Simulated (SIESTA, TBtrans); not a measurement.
**Green-function transport: 9 atomic layers of AlAs(001), As-terminated, between Pt(100) leads (relaxed at zero bias, lead layers held)**

A study of how the conductance of 9 atomic layers of AlAs(001), As-terminated, between Pt(100) leads (relaxed at zero bias, lead layers held) changes with the level of theory. The current runs along the third cell vector; the first and last atoms are layers of the leads.

Main program and level: SIESTA 5.4.2 and TBtrans 5.4.2; PBE, numerical atomic orbitals (DZP), PseudoDojo norm-conserving files converted to PSML; other levels are named step by step, in the first sound run; inputs show where later runs differ.

## 1. The starting structure

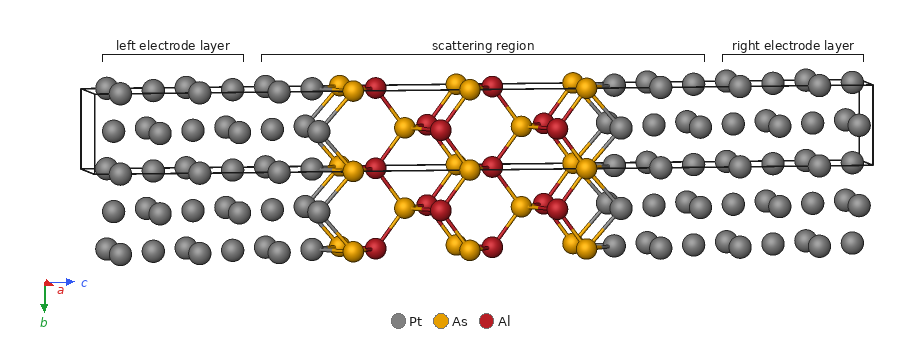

Start, viewed from the side, with the c axis across the page; platinum grey, arsenic orange, aluminium red. 1×2×1 cells are drawn. Some periodic images of atoms are drawn too.

The cell holds 35 atoms: 26 Pt, 5 As and 4 Al. Cell: a = 3.970 Å, b = 3.970 Å, c = 38.939 Å, α = 90.0°, β = 90.0°, γ = 90.0°. Regions: left electrode layer, 8 atoms (8 Pt); scattering region, 19 atoms (10 Pt, 5 As and 4 Al); right electrode layer, 8 atoms (8 Pt). The structure's axis is c.

## 2. Relaxing the channel

Contact distances set the coupling to the leads, so they are relaxed before any transport step; the lead layers are held so that they stay copies of the electrode cell.

RELAX.fdf

```
SystemLabel RELAX
NumberOfAtoms 35
NumberOfSpecies 3
%block ChemicalSpeciesLabel
  1 78 Pt
  2 33 As
  3 13 Al
%endblock ChemicalSpeciesLabel
LatticeConstant 1.0 Ang
%block LatticeVectors
  3.970000 0.000000 0.000000
  0.000000 3.970000 0.000000
  0.000000 0.000000 38.938639
%endblock LatticeVectors
AtomicCoordinatesFormat Ang
%block AtomicCoordinatesAndAtomicSpecies
  0.000000 0.000000 0.992500 1
  1.985000 1.985000 0.992500 1
  1.985000 0.000000 2.977500 1
  0.000000 1.985000 2.977500 1
  0.000000 0.000000 4.962500 1
  1.985000 1.985000 4.962500 1
  1.985000 0.000000 6.947500 1
  0.000000 1.985000 6.947500 1
  0.000000 0.000000 8.932500 1
  1.985000 1.985000 8.932500 1
  1.985000 0.000000 10.917500 1
  0.000000 1.985000 10.917500 1
  0.000000 0.000000 12.642804 2
  1.985000 0.000000 14.101308 3
  1.985000 1.985000 15.559812 2
  0.000000 1.985000 17.018316 3
  0.000000 0.000000 18.476819 2
  1.985000 0.000000 19.935323 3
  1.985000 1.985000 21.393827 2
  0.000000 1.985000 22.852330 3
  0.000000 0.000000 24.310834 2
  1.985000 0.000000 26.036139 1
  0.000000 1.985000 26.036139 1
  0.000000 0.000000 28.021139 1
  1.985000 1.985000 28.021139 1
  1.985000 0.000000 30.006139 1
  0.000000 1.985000 30.006139 1
  0.000000 0.000000 31.991139 1
  1.985000 1.985000 31.991139 1
  1.985000 0.000000 33.976139 1
  0.000000 1.985000 33.976139 1
  0.000000 0.000000 35.961139 1
  1.985000 1.985000 35.961139 1
  1.985000 0.000000 37.946139 1
  0.000000 1.985000 37.946139 1
%endblock AtomicCoordinatesAndAtomicSpecies
XC.Functional GGA
XC.Authors PBE
PAO.BasisSize DZP
PAO.EnergyShift 0.01 Ry
PAO.SplitNorm 0.15
Mesh.Cutoff 200 Ry
ElectronicTemperature 1200 K
Spin non-polarized
MaxSCFIterations 100
SCF.MustConverge false
SCF.DM.Tolerance 0.001
SCF.H.Tolerance 0.01 eV
SCF.Mixer.Method Pulay
SCF.Mixer.Weight 0.1
SCF.Mixer.History 8
WriteMullikenPop 1
%block kgrid.MonkhorstPack
  4 0 0 0.0
  0 4 0 0.0
  0 0 1 0.0
%endblock kgrid.MonkhorstPack
Diag.ParallelOverK true
MD.TypeOfRun Broyden
MD.Steps 14
MD.MaxForceTol 0.1 eV/Ang
MD.MaxDispl 0.15 Ang
Geometry.Must.Converge false
WriteForces true
WriteMDXmol true
%block Geometry.Constraints
  atom [1 -- 8]
  atom [28 -- 35]
%endblock Geometry.Constraints
```

On the command line:

```
$ OMP_NUM_THREADS=1 mpirun -n 4 siesta RELAX.fdf > relax.out
```

The program printed:

```text
[set-up: chosen lines alone; mixer, timer, moment and ruler lines and repeats of a warning are left out throughout]
                           *  WELCOME TO SIESTA  *
reinit: Reading from file RELAX.fdf
reinit: System Label: RELAX
Semicore shell(s) with  8 electrons included in the valence for Pt
Semicore shell(s) with 10 electrons included in the valence for As
%block PAO.Basis                 # Define Basis set
# WARNING: This information might be incomplete!
Pt                    5                    # Species label, number of l-shells
 n=5   0   1                         # n, l, Nzeta
   2.496
   1.000
 n=6   0   2                         # n, l, Nzeta
   6.393      4.658
   1.000      1.000
 n=5   1   1                         # n, l, Nzeta
   2.949
   1.000
 n=6   1   1                         # n, l, Nzeta
   6.393
   1.000
 n=5   2   2                         # n, l, Nzeta
   4.859      3.270
   1.000      1.000
As                    4                    # Species label, number of l-shells
 n=4   0   2                         # n, l, Nzeta
   4.878      3.442
   1.000      1.000
 n=4   1   2                         # n, l, Nzeta
   6.330      4.543
   1.000      1.000
 n=3   2   1                         # n, l, Nzeta
   2.547
   1.000
 n=4   2   1                         # n, l, Nzeta
   6.330
   1.000
Al                    2                    # Species label, number of l-shells
 n=3   0   2                         # n, l, Nzeta
   6.130      4.449
   1.000      1.000
 n=3   1   2 P   1                   # n, l, Nzeta, Polarization, NzetaPol
   7.969      5.883
   1.000      1.000
%endblock PAO.Basis
siesta: System type = bulk
initatomlists: Number of atoms, orbitals, and projectors:     35   636   994
redata: Spin configuration                          = none
redata: Mesh Cutoff                                 =   200.0000 Ry
redata: Max. number of SCF Iter                     =      100
Total number of electrons:   555.000000
siesta: k-grid: Number of k-points = 11
  [ 1 -- 8 ]
  [ 28 -- 35 ]
                        Begin Broyden opt. move =      0
Attempting to read DM from file... Failed...
InitMesh: MESH = 36 x 36 x 360 = 466560
InitMesh: Mesh cutoff (required, used) =   200.000   227.262 Ry
[...]
iscf     Eharris(eV)        E_KS(eV)     FreeEng(eV)     dDmax    Ef(eV) dHmax(eV)
   scf:    1   -94689.289828  -102929.514096  -102931.059418  1.012216  0.058563446.996054
   scf:    2   998137.574762   239571.445418   239570.884842 55.066323 -6.604039**********
   scf:    3  -101325.909829   -99818.652672   -99819.275244 55.387913 -1.156489412.830054
   scf:    4  -103919.661376  -105515.605322  -105516.933600  3.098163 -2.025049281.829334
   scf:    5  -107073.541747  -106543.752296  -106545.085823  0.235524 -1.955468148.549506
   scf:    6  -106604.548717  -106643.279307  -106644.630395  0.103291 -1.946560130.715982
   scf:    7  -106748.671509  -106983.593541  -106985.005831  0.289307 -1.777704 45.334340
   scf:    8  -106352.181923  -106851.198742  -106852.618714  0.327905 -1.986574 97.492734
   scf:    9  -106640.004641  -106764.935879  -106766.327413  0.170411 -2.111544116.682938
   scf:   10  -105957.525789  -106829.149933  -106830.556651  0.342248 -1.902141106.911946
   scf:   11  -107043.697911  -107040.520987  -107042.044084  0.264225 -2.418560  8.019797
   scf:   12  -107039.325706  -107041.210035  -107042.748300  0.038578 -2.458075  9.036230
[... 82 or more further cycles, with the geometry moves between them ...]
   scf:    5  -107094.379142  -107002.241261  -107003.772706  0.066744 -2.616586 45.445185
   scf:    6  -107045.173884  -107026.608357  -107028.145653  0.022922 -2.610523 27.987286
   scf:    7  -107035.320899  -107031.199296  -107032.738079  0.009666 -2.609770 24.045976
   scf:    8  -107042.012044  -107037.088873  -107038.630472  0.008030 -2.609194 17.331311
   scf:    9  -107041.056638  -107039.175109  -107040.717008  0.004855 -2.609538 14.249690
   scf:   10  -107044.280195  -107043.430432  -107044.971685  0.018758 -2.611048  1.740959
   scf:   11  -107043.471913  -107043.488193  -107045.029038  0.003640 -2.611019  0.355266
   scf:   12  -107043.485963  -107043.490153  -107045.030466  0.001168 -2.612504  0.179717
   scf:   13  -107043.490909  -107043.491244  -107045.031730  0.000478 -2.612065  0.067920
   scf:   14  -107043.491352  -107043.491307  -107045.031812  0.000268 -2.612049  0.043639
   scf:   15  -107043.491316  -107043.491322  -107045.031862  0.000318 -2.612018  0.013779
   scf:   16  -107043.491267  -107043.491297  -107045.031869  0.000179 -2.611989  0.006555
SCF Convergence by DM+H criterion
max |DM_out - DM_in|         :     0.0001785856
max |H_out - H_in|      (eV) :     0.0065550739
SCF cycle converged after 16 iterations
[...]
siesta: E_KS(eV) =          -107043.4913
[...]
Max    0.090814    constrained
[...]
outcoor: Relaxed atomic coordinates (Ang):
[...]
siesta: Final energy (eV):
siesta:  Band Struct. =  -17660.391957
siesta:       Kinetic =   36818.132453
siesta:       Hartree =  214858.076134
siesta:         Edftu =       0.000000
siesta:       Eso     =       0.000000
siesta:    Ext. field =       0.000000
siesta:         Exch. =  -18956.270713
siesta:         Corr. =   -1200.916619
siesta:     Bulk bias =       0.000000
siesta:   Exch.-corr. =  -20157.187332
siesta:  Ion-electron = -469844.261506
siesta:       Ion-ion =  131281.748955
siesta:       Ekinion =       0.000000
siesta: D3 dispersion =       0.000000
siesta:         Total = -107043.491297
siesta:         Fermi =      -2.611989
[...]
WARNING: BASIS_ENTHALPY and BASIS_HARRIS_ENTHALPY files are deprecated. They will be removed in future releases.
[...]
Job completed
Job completed
```

Elapsed: 9.9 min, on 4 MPI ranks of Arm Neoverse V1, shared host; peak memory 1.3 GiB.

The steps of the relaxation:

```tsv
step	energy less that of the first step (eV)
1	0.0000
2	-0.0914
3	-0.2001
4	-0.2175
```

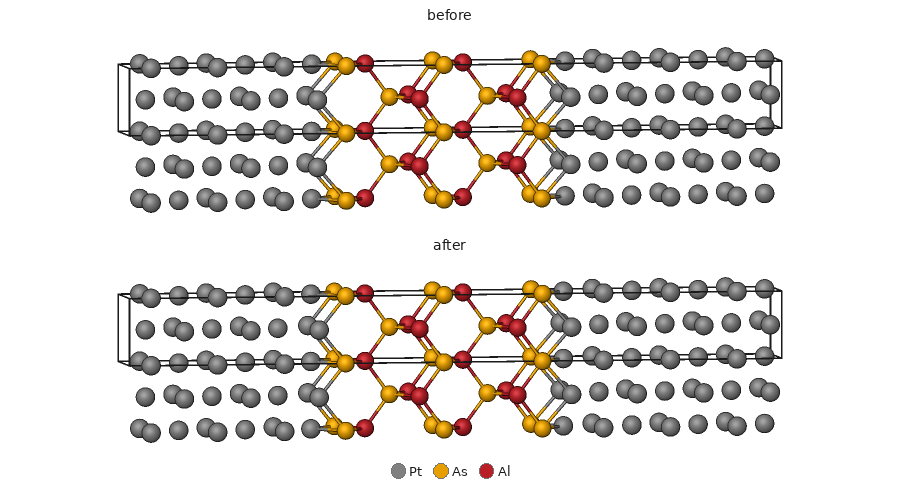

Before and after, at one scale.

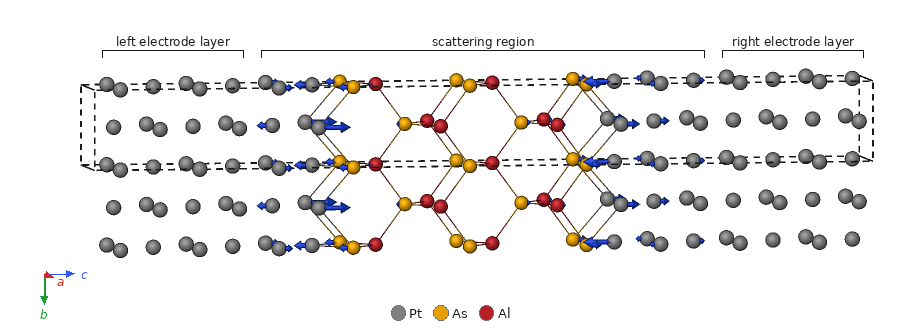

Displacements in the relaxation, exaggerated; the longest in the cell stands for 0.10 Å. 1×2×1 cells are drawn. Some periodic images of atoms are drawn too.

The atoms that moved most (Å):

```tsv
atom	dx	dy	dz	length
Pt12	0.000	0.000	0.104	0.104
Pt22	0.000	0.000	-0.102	0.102
Pt23	0.000	0.000	0.052	0.052
Pt11	0.000	0.000	-0.049	0.049
As21	0.000	0.000	0.039	0.039
Pt10	0.000	0.000	-0.039	0.039
Pt25	0.000	0.000	0.038	0.038
As13	0.000	0.000	-0.038	0.038
```

The relaxed structure:

```xyz
35
Lattice="3.9700 0.0000 0.0000 0.0000 3.9700 0.0000 0.0000 0.0000 38.9386" Properties=species:S:1:pos:R:3 pbc="T T T"
Pt    0.0000    0.0000    0.9925
Pt    1.9850    1.9850    0.9925
Pt    1.9850    0.0000    2.9775
Pt    0.0000    1.9850    2.9775
Pt    0.0000    0.0000    4.9625
Pt    1.9850    1.9850    4.9625
Pt    1.9850    0.0000    6.9475
Pt    0.0000    1.9850    6.9475
Pt    0.0000    0.0000    8.9646
Pt    1.9850    1.9850    8.8936
Pt    1.9850    0.0000   10.8680
Pt    0.0000    1.9850   11.0213
As    0.0000    0.0000   12.6047
Al    1.9850    0.0000   14.0921
As    1.9850    1.9850   15.5483
Al    0.0000    1.9850   17.0169
As    0.0000    0.0000   18.4779
Al    1.9850    0.0000   19.9380
As    1.9850    1.9850   21.4075
Al    0.0000    1.9850   22.8627
As    0.0000    0.0000   24.3501
Pt    1.9850    0.0000   25.9344
Pt    0.0000    1.9850   26.0886
Pt    0.0000    0.0000   27.9989
Pt    1.9850    1.9850   28.0595
Pt    1.9850    0.0000   30.0270
Pt    0.0000    1.9850   30.0030
Pt    0.0000    0.0000   31.9911
Pt    1.9850    1.9850   31.9911
Pt    1.9850    0.0000   33.9761
Pt    0.0000    1.9850   33.9761
Pt    0.0000    0.0000   35.9611
Pt    1.9850    1.9850   35.9611
Pt    1.9850    0.0000   37.9461
Pt    0.0000    1.9850   37.9461
```

Numbers from this step:

```
free energy                            : -107045.0319 eV
Fermi energy                           : -2.612 eV
orbitals                               : 636
largest force component on a free atom : 0.09081 eV/Å
geometry steps                         : 5
```

The path lists 4 of the run's 5 geometries; the energy of the last one is missing from the table. From the first geometry to the last the energy changes by -0.228 eV.

## 3. The electrode

This step: PBE, numerical atomic orbitals (DZP), PseudoDojo norm-conserving files converted to PSML; periodic bulk run (SIESTA 5.4.2).

System of this step: principal layer of the lead. The cell holds 8 atoms: 8 Pt. Its edges and angles: a = 3.970 Å, b = 3.970 Å, c = 7.940 Å, α = 90.0°, β = 90.0°, γ = 90.0°. The structure's axis is c.

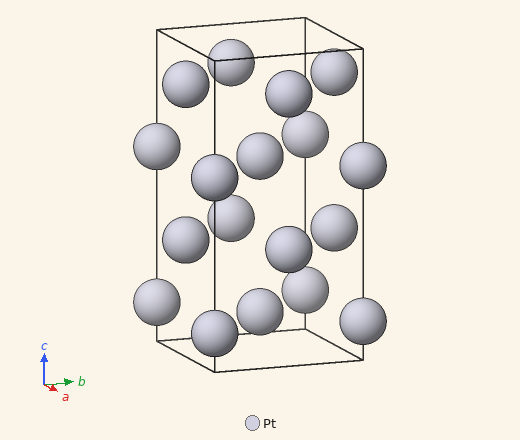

The cell of this step (platinum light grey). Some periodic images of atoms are drawn too.

The half-infinite leads enter through self-energies, which come from the Hamiltonian of one bulk principal layer. This run also gives the lead's Fermi level, to which the junction is matched.

ELEC.fdf

```
SystemLabel ELEC
NumberOfAtoms 8
NumberOfSpecies 3
%block ChemicalSpeciesLabel
  1 78 Pt
  2 33 As
  3 13 Al
%endblock ChemicalSpeciesLabel
LatticeConstant 1.0 Ang
%block LatticeVectors
  3.970000 0.000000 0.000000
  0.000000 3.970000 0.000000
  0.000000 0.000000 7.940000
%endblock LatticeVectors
AtomicCoordinatesFormat Ang
%block AtomicCoordinatesAndAtomicSpecies
  0.000000 0.000000 0.992500 1
  1.985000 1.985000 0.992500 1
  1.985000 0.000000 2.977500 1
  0.000000 1.985000 2.977500 1
  0.000000 0.000000 4.962500 1
  1.985000 1.985000 4.962500 1
  1.985000 0.000000 6.947500 1
  0.000000 1.985000 6.947500 1
%endblock AtomicCoordinatesAndAtomicSpecies
XC.Functional GGA
XC.Authors PBE
PAO.BasisSize DZP
PAO.EnergyShift 0.01 Ry
PAO.SplitNorm 0.15
Mesh.Cutoff 300 Ry
ElectronicTemperature 300 K
Spin non-polarized
MaxSCFIterations 200
SCF.MustConverge true
SCF.DM.Tolerance 0.0001
SCF.H.Tolerance 0.001 eV
SCF.Mixer.Method Pulay
SCF.Mixer.Weight 0.05
SCF.Mixer.History 10
WriteMullikenPop 1
%block kgrid.MonkhorstPack
  8 0 0 0.0
  0 8 0 0.0
  0 0 12 0.0
%endblock kgrid.MonkhorstPack
Diag.ParallelOverK true
TS.HS.Save true
TS.DE.Save true
```

On the command line:

```
$ OMP_NUM_THREADS=1 mpirun -n 4 siesta ELEC.fdf > periodic.lead.out
```

The program printed:

```text
[set-up: chosen lines alone; mixer, timer, moment and ruler lines and repeats of a warning are left out throughout]
                           *  WELCOME TO SIESTA  *
reinit: Reading from file ELEC.fdf
reinit: System Label: ELEC
Semicore shell(s) with  8 electrons included in the valence for Pt
Semicore shell(s) with 10 electrons included in the valence for As
%block PAO.Basis                 # Define Basis set
# WARNING: This information might be incomplete!
Pt                    5                    # Species label, number of l-shells
 n=5   0   1                         # n, l, Nzeta
   2.496
   1.000
 n=6   0   2                         # n, l, Nzeta
   6.393      4.658
   1.000      1.000
 n=5   1   1                         # n, l, Nzeta
   2.949
   1.000
 n=6   1   1                         # n, l, Nzeta
   6.393
   1.000
 n=5   2   2                         # n, l, Nzeta
   4.859      3.270
   1.000      1.000
As                    4                    # Species label, number of l-shells
 n=4   0   2                         # n, l, Nzeta
   4.878      3.442
   1.000      1.000
 n=4   1   2                         # n, l, Nzeta
   6.330      4.543
   1.000      1.000
 n=3   2   1                         # n, l, Nzeta
   2.547
   1.000
 n=4   2   1                         # n, l, Nzeta
   6.330
   1.000
Al                    2                    # Species label, number of l-shells
 n=3   0   2                         # n, l, Nzeta
   6.130      4.449
   1.000      1.000
 n=3   1   2 P   1                   # n, l, Nzeta, Polarization, NzetaPol
   7.969      5.883
   1.000      1.000
%endblock PAO.Basis
siesta: System type = bulk
initatomlists: Number of atoms, orbitals, and projectors:      8   152   256
redata: Spin configuration                          = none
redata: Mesh Cutoff                                 =   300.0000 Ry
redata: Max. number of SCF Iter                     =      200
Total number of electrons:   144.000000
siesta: k-grid: Number of k-points = 424
Attempting to read DM from file... Failed...
InitMesh: MESH = 48 x 48 x 90 = 207360
InitMesh: Mesh cutoff (required, used) =   300.000   355.096 Ry
[...]
iscf     Eharris(eV)        E_KS(eV)     FreeEng(eV)     dDmax    Ef(eV) dHmax(eV)
   scf:    1   -28371.127373   -28402.120645   -28402.149347  1.024533  0.466691  9.488851
   scf:    2   -28409.007988   -28405.614736   -28405.644278  0.077536  0.211273  8.510720
   scf:    3   -28426.274392   -28419.865586   -28419.902505  0.588561 -2.044163  0.101860
   scf:    4   -28419.871325   -28419.872344   -28419.909075  0.014690 -1.982768  0.155258
   scf:    5   -28419.874592   -28419.873744   -28419.911260  0.011533 -2.054573  0.011317
   scf:    6   -28419.873745   -28419.873745   -28419.911264  0.000118 -2.055221  0.009503
   scf:    7   -28419.873738   -28419.873744   -28419.911273  0.000676 -2.060501  0.000355
mix: Pulay -- inversion failed, > SVD [rank/size] 3 / 6
   scf:    8   -28419.873744   -28419.873744   -28419.911273  0.000019 -2.060435  0.000077
SCF Convergence by DM+H criterion
max |DM_out - DM_in|         :     0.0000192685
max |H_out - H_in|      (eV) :     0.0000774603
SCF cycle converged after 8 iterations
[...]
siesta: E_KS(eV) =           -28419.8737
[...]
Max    0.005025    constrained
[...]
siesta: Final energy (eV):
siesta:  Band Struct. =   -4672.665857
siesta:       Kinetic =    8100.713363
siesta:       Hartree =    4254.473955
siesta:         Edftu =       0.000000
siesta:       Eso     =       0.000000
siesta:    Ext. field =       0.000000
siesta:         Exch. =   -4855.865259
siesta:         Corr. =    -313.940213
siesta:     Bulk bias =       0.000000
siesta:   Exch.-corr. =   -5169.805471
siesta:  Ion-electron =  -17576.542011
siesta:       Ion-ion =  -18028.713579
siesta:       Ekinion =       0.000000
siesta: D3 dispersion =       0.000000
siesta:         Total =  -28419.873744
siesta:         Fermi =      -2.060435
[...]
WARNING: BASIS_ENTHALPY and BASIS_HARRIS_ENTHALPY files are deprecated. They will be removed in future releases.
[...]
Mulliken Atomic Populations:
Atom #   charge [q] valence [e]  Species
     1     0.000000   18.000000  Pt
     2    -0.000000   18.000000  Pt
     3     0.000000   18.000000  Pt
     4    -0.000000   18.000000  Pt
     5     0.000000   18.000000  Pt
     6    -0.000000   18.000000  Pt
     7     0.000000   18.000000  Pt
     8    -0.000000   18.000000  Pt
--------------------
 Total     0.000000
[...]
Job completed
Job completed
```

The job ended after 28 s (4 MPI ranks; peak memory 0.83 GiB).

Numbers from this step:

| Quantity | Value |
| --- | --- |
| free energy | -28419.9113 eV |
| Fermi energy | -2.060 eV |
| orbitals | 152 |
| largest coupling past the next principal layer | 0 eV |

SIESTA lists orbital radii in bohr. The longest on the lead's atoms, 6.39 bohr, is 3.38 Å, so two such orbitals overlap up to 6.77 Å; the nearest atoms of layers two apart are 10.12 Å apart. The projectors of the pseudopotentials let the Hamiltonian reach a little farther than the overlap.

A principal layer may touch only the next one. The stored Hamiltonian has no element past the next layer.

(Continued in part 2 of 3.)

[Logs are printed without paths, hosts, clocks, repeated set-up lines and the standing remarks that a program may print on its own settings, such as how far it seeks lower states.]

[Hosts, paths, dates, database ids (printed as entryN), source tags and the programs' standing remarks are cut or masked in the printed files.]

[The hand estimate by Mott's formula is printed only where it lies within 25 % of the full integral.]
